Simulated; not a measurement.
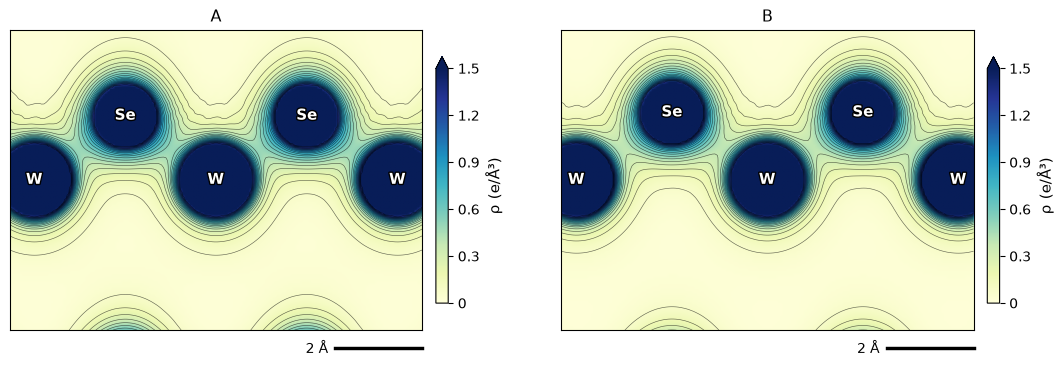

WSe. The valence pseudo-density of two cells that differ in size, on the (101̄) plane of each (indices in the axes of the calculation cell), at one length scale and on one colour scale; one has 25.7 and the other 29.9 Å³ an atom.

Space group F-43m; started from the zinc blende prototype, which need not be the ambient phase; spin-polarised.

Theory: DFT r2SCAN+U, scalar-relativistic, plane waves, PAW.

Which is the denser cell? Describe the effect of the change.

Answer. Panel A is the smaller cell, by 14 % in volume. From the larger cell to the smaller, the shortest W–Se contact goes from 2.69 to 2.55 Å, and the density at its midpoint from 0.4 to 0.49 e/Å³; the pressure goes from 0.0 to 12 GPa; the largest moment (W) goes from 3.0 to 2.7 μB.

Run times: of two timed runs behind this (r2SCAN+U single point; inputs of 2 atoms), the shorter needed 47 s of wall time and the longer 48 s, on one thread of Intel Xeon Platinum 8488C (Sapphire Rapids). The hosts were shared with other jobs. The program was a development build.
